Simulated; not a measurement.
The californium ion Cf⁺; electrons: [Rn] 5f10 7s1 (5f5/2: 6, 5f7/2: 4). Level of theory: Dirac Kohn-Sham, PBE, spin-unpolarised, spherical densities, finite nucleus. Computed with the in-house radial solver.

```
Z 98
configuration [Rn] 5f10 7s1 6d0 7p0
relativity Dirac
functional pbe,pbe
spin unpolarised
j_filling energy
nucleus finite rms 5.8435 fm
c 137.035999084
```

Launched within a batch that task.json describes:
```bash
python run_ks.py task.json out
```

Wanted: the electron density ρ(r) on a logarithmic scale.

The density falls from 4.2×10⁶ electrons/bohr³ at the inner end (r = 0.00051 bohr) to 0.001 at r = 4.43 bohr, a common measure of the size of an atom or ion. The highest occupied orbital, 7s (⟨r⟩ = 3.59 bohr, −9.33 eV), is also the most diffuse and sets the fall-off far out: over the last part drawn ln ρ falls by 1.5 per bohr, against 2√(−2ε) = 1.7 for the pure exponential. The steps in the slope mark the shells; the radial density has its minima at 0.017, 0.067 and 0.19 bohr.

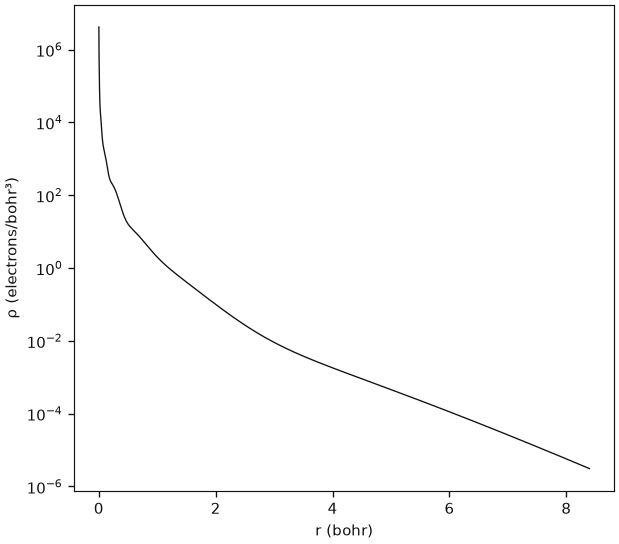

Run time: the run behind this needed 0.27 s of wall time on one thread (processor not recorded).
